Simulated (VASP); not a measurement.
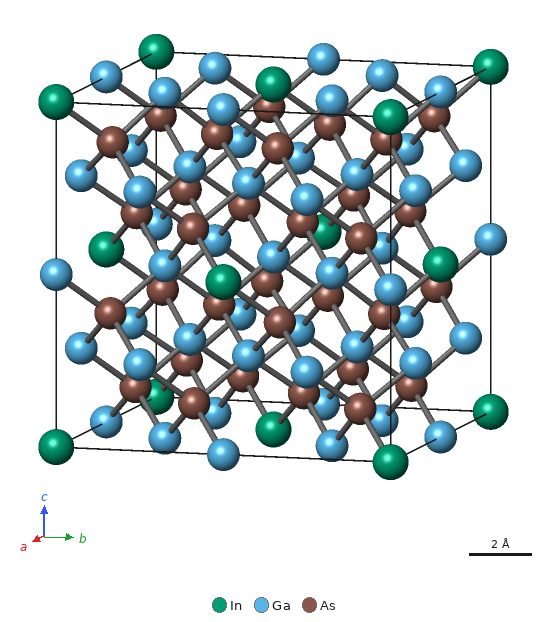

Fig. 1: The structure (ball-and-stick view of the cell 4 times as large as that of the calculation, set on its symmetry axes, seen slightly off an axis). An atom can appear more than once, as a periodic image.

**Band-structure run of InGa₇As₈ (part 1 of 2)**

System: InGa₇As₈ (16 atoms in the cell).
Method: Kohn-Sham DFT of a periodic cell, PBEsol, VASP PAW PBE potentials, recommended, no spin polarisation (VASP 6.6.1).

The structure was built on a prototype by a generator; it need not be a known phase.

INCAR
```
SYSTEM = InGa7As8
PREC = Accurate
ENCUT = 520
EDIFF = 1E-6
ISMEAR = 0
SIGMA = 0.03
LREAL = .FALSE.
LASPH = .TRUE.
NELM = 80
ALGO = Normal
ISIF = 2
LWAVE = .FALSE.
LCHARG = .FALSE.
GGA = PS
NBANDS = 86
ICORELEVEL = 1
KPAR = 4
```

KPOINTS
```
Automatic mesh
0
G
  6 6 6
  0 0 0
```

KPOINTS_OPT
```
explicit points
6
Reciprocal
 0.0000000000  0.0000000000  0.0000000000 1
 0.3750000000  0.3750000000  0.7500000000 1
 0.5000000000  0.5000000000  0.5000000000 1
 0.6250000000  0.2500000000  0.6250000000 1
 0.5000000000  0.2500000000  0.7500000000 1
 0.5000000000  0.0000000000  0.5000000000 1
```

POSCAR
```
InGa7As8                                
1.0
   -5.7184014992      5.7184014992      0.0000000000
   -5.7184014992      0.0000000000      5.7184014992
    0.0000000000      5.7184014992      5.7184014992
  In              Ga              As            
     1     7     8
Direct
     0.0000000000000000    0.0000000000000000    0.0000000000000000
     0.4998978912723970    0.0001021087275959    0.0001021087275959
     0.0001021087275959    0.4998978912723970    0.0001021087275959
     0.0001021087275959    0.0001021087275959    0.4998978912723970
     0.4998978912723970    0.4998978912723970    0.0001021087275959
     0.4998978912723970    0.0001021087275959    0.4998978912723970
     0.0001021087275959    0.4998978912723970    0.4998978912723970
     0.5000000000000000    0.5000000000000000    0.5000000000000000
     0.8701594703686908    0.8701594703686908    0.3895215888939347
     0.3749984142624996    0.8750047572124942    0.3749984142624996
     0.8750047572124942    0.3749984142624996    0.3749984142624996
     0.8701594703686908    0.8701594703686908    0.8701594703686908
     0.3749984142624996    0.3749984142624996    0.3749984142624996
     0.3895215888939347    0.8701594703686908    0.8701594703686908
     0.8701594703686908    0.3895215888939347    0.8701594703686908
     0.3749984142624996    0.3749984142624996    0.8750047572124942
```

Hardware: 4 threads of Intel Xeon (Sapphire Rapids), 64 GiB of memory available, shared host.

Command:
```bash
cat potpaw_PBE.64/In_d/POTCAR potpaw_PBE.64/Ga_d/POTCAR potpaw_PBE.64/As/POTCAR > POTCAR
mpirun -np 4 vasp_std > vasp.out
```

OSZICAR
```
N       E                     dE             d eps       ncg     rms          rms(c)
DAV:   1     0.154054777146E+04    0.15405E+04   -0.61350E+04  2986   0.231E+03
DAV:   2     0.265580592045E+03   -0.12750E+04   -0.12325E+04  2848   0.673E+02
DAV:   3    -0.416558576698E+02   -0.30724E+03   -0.28899E+03  3292   0.227E+02
DAV:   4    -0.717636804064E+02   -0.30108E+02   -0.29476E+02  3306   0.669E+01
DAV:   5    -0.735731160078E+02   -0.18094E+01   -0.17935E+01  4016   0.173E+01    0.915E+00
DAV:   6    -0.721739761978E+02    0.13991E+01   -0.27962E+00  3982   0.142E+01    0.500E+00
DAV:   7    -0.719446979549E+02    0.22928E+00   -0.14172E+00  3728   0.430E+00    0.150E+00
DAV:   8    -0.719367745220E+02    0.79234E-02   -0.26690E-01  3350   0.400E+00    0.495E-01
DAV:   9    -0.719365119900E+02    0.26253E-03   -0.31800E-02  3336   0.174E+00    0.183E-01
DAV:  10    -0.719373740027E+02   -0.86201E-03   -0.79353E-03  3914   0.863E-01    0.124E-01
DAV:  11    -0.719375984813E+02   -0.22448E-03   -0.12510E-03  4272   0.285E-01    0.573E-02
DAV:  12    -0.719376278247E+02   -0.29343E-04   -0.18130E-04  3520   0.711E-02    0.237E-02
DAV:  13    -0.719376319971E+02   -0.41724E-05   -0.21721E-05  3264   0.410E-02    0.377E-03
DAV:  14    -0.719376326705E+02   -0.67343E-06   -0.38427E-06  2496   0.185E-02
   1 F= -.71937633E+02 E0= -.71937633E+02  d E =-.482253E-07
       N       E                     dE             ncg
DAV:   1     0.840058355098E+04   -0.94815E+04     1132
DAV:   2     0.817627455256E+03   -0.75830E+04     1048
DAV:   3    -0.109381722494E+04   -0.19114E+04     1248
DAV:   4    -0.127302348969E+04   -0.17921E+03     1224
DAV:   5    -0.128380627585E+04   -0.10783E+02     1498
DAV:   6    -0.128417969338E+04   -0.37342E+00     1636
DAV:   7    -0.128419636125E+04   -0.16668E-01     1674
DAV:   8    -0.128419716685E+04   -0.80560E-03     1524
DAV:   9    -0.128419723366E+04   -0.66815E-04     1356
DAV:  10    -0.128419723980E+04   -0.61400E-05      958
DAV:  11    -0.128419724049E+04   -0.68494E-06      778
```

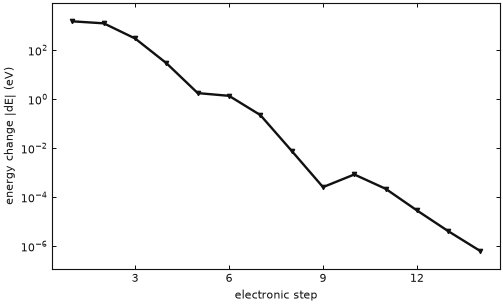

Fig. 2: Convergence of the self-consistent field: energy change |dE| against the electronic step. It takes 14 electronic steps.

Parts of OUTCAR
```
SYSTEM = InGa7As8
   PREC = Accurate
   ENCUT = 520
   EDIFF = 1E-6
   ISMEAR = 0
   LREAL = .FALSE.
   LASPH = .TRUE.
   NELM = 80
   ISIF = 2
   GGA = PS

 ion  position               nearest neighbor table
   1  0.000  0.000  0.000-  12 2.57   9 2.57  14 2.57  15 2.57
   2  0.500  0.000  0.000-  14 2.45  12 2.45  10 2.48  16 2.48
   3  0.000  0.500  0.000-  15 2.45  12 2.45  11 2.48  16 2.48
   4  0.000  0.000  0.500-   9 2.45  12 2.45  11 2.48  10 2.48
   5  0.500  0.500  0.000-  14 2.45  15 2.45  16 2.48  13 2.48
   6  0.500  0.000  0.500-   9 2.45  14 2.45  10 2.48  13 2.48
   7  0.000  0.500  0.500-   9 2.45  15 2.45  11 2.48  13 2.48
   8  0.500  0.500  0.500-  10 2.48  11 2.48  16 2.48  13 2.48
   9  0.870  0.870  0.390-   4 2.45   6 2.45   7 2.45   1 2.57
  10  0.375  0.875  0.375-   6 2.48   4 2.48   2 2.48   8 2.48
  11  0.875  0.375  0.375-   7 2.48   4 2.48   3 2.48   8 2.48
  12  0.870  0.870  0.870-   2 2.45   3 2.45   4 2.45   1 2.57
  13  0.375  0.375  0.375-   5 2.48   6 2.48   7 2.48   8 2.48
  14  0.390  0.870  0.870-   2 2.45   5 2.45   6 2.45   1 2.57
  15  0.870  0.390  0.870-   3 2.45   5 2.45   7 2.45   1 2.57
  16  0.375  0.375  0.875-   5 2.48   3 2.48   2 2.48   8 2.48

  LATTYP: Found a face centered cubic cell.
 ALAT       =    11.4368029984

  Lattice vectors:

 A1 = (  -5.7184014992,   5.7184014992,   0.0000000000)
 A2 = (  -5.7184014992,   0.0000000000,   5.7184014992)
 A3 = (   0.0000000000,   5.7184014992,   5.7184014992)

Analysis of symmetry for initial positions (statically):
=====================================================================
 Subroutine PRICEL returns:
 Original cell was already a primitive cell.

 Routine SETGRP: Setting up the symmetry group for a
 face centered cubic supercell.

 Subroutine GETGRP returns: Found 24 space group operations
 (whereof 24 operations were pure point group operations)
 out of a pool of 48 trial point group operations.

The static configuration has the point symmetry T_d .

Analysis of symmetry for dynamics (positions and initial velocities):
=====================================================================
 Subroutine PRICEL returns:
 Original cell was already a primitive cell.

 Routine SETGRP: Setting up the symmetry group for a
 face centered cubic supercell.

 Subroutine GETGRP returns: Found 24 space group operations
 (whereof 24 operations were pure point group operations)
 out of a pool of 48 trial point group operations.

The dynamic configuration has the point symmetry T_d .

 Subroutine INISYM returns: Found 24 space group operations
 (whereof 24 operations are pure point group operations),
 and found     1 'primitive' translations

----------------------------------------------------------------------------------------

                                     Primitive cell

  volume of cell :     373.9848

  direct lattice vectors                    reciprocal lattice vectors
    -5.718401499  5.718401499  0.000000000    -0.087437022  0.087437022 -0.087437022
    -5.718401499  0.000000000  5.718401499    -0.087437022 -0.087437022  0.087437022
     0.000000000  5.718401499  5.718401499     0.087437022  0.087437022  0.087437022

  length of vectors
     8.087040955  8.087040955  8.087040955     0.151445365  0.151445365  0.151445365

  position of ions in fractional coordinates (direct lattice)
     0.000000000  0.000000000  0.000000000
     0.499897891  0.000102109  0.000102109
     0.000102109  0.499897891  0.000102109
     0.000102109  0.000102109  0.499897891
     0.499897891  0.499897891  0.000102109
     0.499897891  0.000102109  0.499897891
     0.000102109  0.499897891  0.499897891
     0.500000000  0.500000000  0.500000000
     0.870159470  0.870159470  0.389521589
     0.374998414  0.875004757  0.374998414
     0.875004757  0.374998414  0.374998414
     0.870159470  0.870159470  0.870159470
     0.374998414  0.374998414  0.374998414
     0.389521589  0.870159470  0.870159470
     0.870159470  0.389521589  0.870159470
     0.374998414  0.374998414  0.875004757

  ion indices of the primitive-cell ions
   primitive index   ion index
                 1           1
                 2           2
                 3           3
                 4           4
                 5           5
                 6           6
                 7           7
                 8           8
                 9           9
                10          10
                11          11
                12          12
                13          13
                14          14
                15          15
                16          16

----------------------------------------------------------------------------------------

 KPOINTS: Automatic mesh

Automatic generation of k-mesh.
 Grid dimensions read from file:
 generate k-points for:    6    6    6

 Generating k-lattice:

  Cartesian coordinates                     Fractional coordinates (reciprocal lattice)
    -0.014572837  0.014572837 -0.014572837     0.166666667  0.000000000  0.000000000
    -0.014572837 -0.014572837  0.014572837     0.000000000  0.166666667  0.000000000
     0.014572837  0.014572837  0.014572837     0.000000000  0.000000000  0.166666667

  Length of vectors
     0.025240894  0.025240894  0.025240894

  Shift w.r.t. Gamma in fractional coordinates (k-lattice)
     0.000000000  0.000000000  0.000000000

 Subroutine IBZKPT returns following result:
 ===========================================

 Found     16 irreducible k-points:

 Following reciprocal coordinates:
            Coordinates               Weight
  0.000000  0.000000  0.000000      1.000000
  0.166667  0.000000  0.000000      8.000000
  0.333333  0.000000  0.000000      8.000000
  0.500000  0.000000  0.000000      4.000000
  0.166667  0.166667  0.000000      6.000000
  0.333333  0.166667  0.000000     24.000000
  0.500000  0.166667  0.000000     24.000000
 -0.333333  0.166667  0.000000     24.000000
 -0.166667  0.166667  0.000000     12.000000
  0.333333  0.333333  0.000000      6.000000
  0.500000  0.333333  0.000000     24.000000
 -0.333333  0.333333  0.000000     12.000000
  0.500000  0.500000  0.000000      3.000000
  0.500000  0.333333  0.166667     24.000000
 -0.333333  0.333333  0.166667     24.000000
 -0.333333  0.500000  0.166667     12.000000
   k-points           NKPTS =     16   k-points in BZ     NKDIM =     16   number of bands    NBANDS=     86
   number of dos      NEDOS =    301   number of ions     NIONS =     16
   total plane-waves  NPLWV = 216000
   dimension x,y,z NGX =    60 NGY =   60 NGZ =   60
   dimension x,y,z NGXF=   120 NGYF=  120 NGZF=  120
   ions per type =               1   7   8
   NGX,Y,Z   is equivalent  to a cutoff of  12.33, 12.33, 12.33 a.u.
   NGXF,Y,Z  is equivalent  to a cutoff of  24.67, 24.67, 24.67 a.u.
 SYSTEM =  InGa7As8
   PREC   = accura    normal or accurate (medium, high low for compatibility)
   ISTART =      0    job   : 0-new  1-cont  2-samecut
   ICHARG =      2    charge: 1-file 2-atom 10-const
   ISPIN  =      1    spin polarized calculation?
   LNONCOLLINEAR =      F non collinear calculations
   LSORBIT =      F    spin-orbit coupling
   LASPH  =      T    aspherical Exc in radial PAW
   ENCUT  =  520.0 eV  38.22 Ry    6.18 a.u.  15.04 15.04 15.04*2*pi/ulx,y,z
   NELM   =     80;   NELMIN=  2; NELMDL= -5     # of ELM steps
   EDIFF  = 0.1E-05   stopping-criterion for ELM
   LREAL  =      F    real-space projection
   EDIFFG = 0.1E-04   stopping-criterion for IOM
   NSW    =      0    number of steps for IOM
   IBRION =     -1    ionic relax: 0-MD 1-quasi-New 2-CG
   NFREE  =      0    steps in history (QN), initial steepest desc. (CG)
   ISIF   =      2    stress and relaxation
   ISYM   =      2    0-nonsym 1-usesym 2-fastsym
   POTIM  = 0.5000    time-step for ionic-motion
   TEBEG  =    0.0;   TEEND  =   0.0 temperature during run
   PSTRESS=    0.0 pullay stress
   NELECT =     144.0000    total number of electrons
   NUPDOWN=      -1.0000    fix difference up-down
   EMIN   =  10.00;   EMAX   =-10.00  energy-range for DOS
   EFERMI =   0.00;   METHOD = LEGACY
   ISMEAR =     0;   SIGMA  =   0.03  broadening in eV -4-tet -1-fermi 0-gaus
   EFERMI_NEDOS =   21; number of points for ismear=-14 and -15
   IALGO  =     38    algorithm
   IMIX   =      4    mixing-type and parameters
     AMIX     =   0.40;   BMIX     =  1.00
     AMIX_MAG =   1.60;   BMIX_MAG =  1.00
  volume/ion in A,a.u.               =      23.37       157.74
  Fermi-wavevector in a.u.,A,eV,Ry     =   1.190998  2.250660 19.299540  1.418476
  Thomas-Fermi vector in A             =   2.327070
   LORBIT       =      0    0 simple, 1 ext, 2 COOP (PROOUT), +10 PAW based schemes
   GGA     = PS    functional components
   LHFCALC =     F    Hartree Fock is set to
   AEXX    =    0.0000 exact exchange contribution
   IVDW    =     0    specifies the selected vdW correction
   LEPSILON=     F    determine dielectric tensor
   LRPA    =     F    only Hartree local field effects (RPA)
 non-spin polarized calculation
 Gauss-broadening in eV      SIGMA  =   0.03
  energy-cutoff  :      520.00
  volume of cell :      373.98
 maximum number of plane-waves:     10104
   NGX = 31   NGY = 31   NGZ = 31

 number of electron     143.9999885 magnetization

 Free energy of the ion-electron system (eV)
  ---------------------------------------------------
  ext. energy  EPLUGINS =         0.00000000
  ---------------------------------------------------
  free energy    TOTEN  =       -71.93763267 eV

  energy without entropy =      -71.93763262  energy(sigma->0) =      -71.93763265

 the core state eigenenergies are
   1-  1s -27739.5520  2s  -4146.0967  2p  -3720.0762  3s   -780.0214  3p   -640.5759
       3d   -424.2495  4s   -111.2908  4p    -69.7617
   2-  1s -10220.5721  2s  -1253.9625  2p  -1090.4301  3s   -139.8529  3p    -90.5797

   3-  1s -10220.5721  2s  -1253.9625  2p  -1090.4301  3s   -139.8529  3p    -90.5797

   4-  1s -10220.5721  2s  -1253.9625  2p  -1090.4301  3s   -139.8529  3p    -90.5797

   5-  1s -10220.5721  2s  -1253.9625  2p  -1090.4301  3s   -139.8529  3p    -90.5797

   6-  1s -10220.5721  2s  -1253.9625  2p  -1090.4301  3s   -139.8529  3p    -90.5797

   7-  1s -10220.5721  2s  -1253.9625  2p  -1090.4301  3s   -139.8529  3p    -90.5797

   8-  1s -10220.6146  2s  -1253.9991  2p  -1090.4674  3s   -139.8871  3p    -90.6137

   9-  1s -11707.9440  2s  -1476.5397  2p  -1293.3636  3s   -180.5344  3p   -123.9152
       3d    -30.9469
  10-  1s -11708.2048  2s  -1476.7793  2p  -1293.6063  3s   -180.7359  3p   -124.1152
       3d    -31.1406
  11-  1s -11708.2048  2s  -1476.7793  2p  -1293.6063  3s   -180.7359  3p   -124.1152
       3d    -31.1406
  12-  1s -11707.9440  2s  -1476.5397  2p  -1293.3636  3s   -180.5344  3p   -123.9152
       3d    -30.9469
  13-  1s -11708.2048  2s  -1476.7793  2p  -1293.6063  3s   -180.7359  3p   -124.1152
       3d    -31.1406
  14-  1s -11707.9440  2s  -1476.5397  2p  -1293.3636  3s   -180.5344  3p   -123.9152
       3d    -30.9469
  15-  1s -11707.9440  2s  -1476.5397  2p  -1293.3636  3s   -180.5344  3p   -123.9152
       3d    -30.9469
  16-  1s -11708.2048  2s  -1476.7793  2p  -1293.6063  3s   -180.7359  3p   -124.1152
       3d    -31.1406

 E-fermi :   3.9301     XC(G=0):  -9.6753     alpha+bet : -9.7275

 val. band max:        3.8393593122   @ k =   0.0000   0.0000   0.0000
 cond. band min:       4.0156008362   @ k =   0.0000   0.0000   0.0000
 fundamental gap:      0.1762415239
 Fermi energy:         3.9301452860

 k-point     1 :       0.0000    0.0000    0.0000
  band No.  band energies     occupation
      1     -11.0455      2.00000
      2     -11.0455      2.00000
      3     -11.0455      2.00000
      4     -11.0153      2.00000
      5     -11.0116      2.00000
      6     -11.0116      2.00000
      7     -11.0116      2.00000
      8     -10.9454      2.00000
      9     -10.9454      2.00000
     10     -10.9454      2.00000
     11     -10.9279      2.00000
     12     -10.9279      2.00000
     13     -10.9265      2.00000
     14     -10.9265      2.00000
     15     -10.9265      2.00000
     16     -10.9198      2.00000
     17     -10.9198      2.00000
     18     -10.9198      2.00000
     19     -10.9008      2.00000
     20     -10.9008      2.00000
     21     -10.8972      2.00000
     22     -10.8972      2.00000
     23     -10.8972      2.00000
     24     -10.8891      2.00000
     25     -10.8801      2.00000
     26     -10.8801      2.00000
     27     -10.8679      2.00000
     28     -10.8679      2.00000
     29     -10.8679      2.00000
     30     -10.8650      2.00000
     31     -10.8650      2.00000
     32     -10.8650      2.00000
     33     -10.8601      2.00000
     34     -10.8582      2.00000
     35     -10.8582      2.00000
     36     -10.4408      2.00000
     37     -10.4408      2.00000
     38     -10.4408      2.00000
     39     -10.2899      2.00000
     40     -10.2899      2.00000
     41      -8.7594      2.00000
     42      -7.0452      2.00000
     43      -7.0452      2.00000
     44      -7.0452      2.00000
     45      -7.0329      2.00000
     46      -6.3257      2.00000
     47      -6.3257      2.00000
     48      -6.3257      2.00000
     49      -2.9783      2.00000
     50      -2.9783      2.00000
     51      -2.8535      2.00000
     52      -2.7363      2.00000
     53      -2.7363      2.00000
     54      -2.7363      2.00000
     55      -2.3429      2.00000
     56       1.1672      2.00000
     57       1.1672      2.00000
     58       1.1672      2.00000
     59       1.2242      2.00000
     60       1.2242      2.00000
     61       1.2242      2.00000
     62       2.5738      2.00000
     63       2.5738      2.00000
     64       2.6648      2.00000
     65       2.6648      2.00000
     66       2.6648      2.00000
     67       2.8431      2.00000
     68       2.8431      2.00000
     69       2.8431      2.00000
     70       3.8394      1.99998
     71       3.8394      1.99998
     72       3.8394      1.99998
     73       4.0156      0.00006
     74       4.6391      0.00000
     75       4.6391      0.00000
     76       4.6391      0.00000
     77       4.9050      0.00000
     78       5.2209      0.00000
     79       5.2209      0.00000
     80       5.2209      0.00000
     81       5.4561      0.00000
     82       5.5006      0.00000
     83       5.5006      0.00000
     84       7.5281      0.00000
```

Timing: the PBEsol band structure behind this (16 atoms in its input) took 2.7 min of wall time on 4 MPI ranks of Intel Xeon Platinum 8488C (Sapphire Rapids). The machine was shared, so the time is rough.
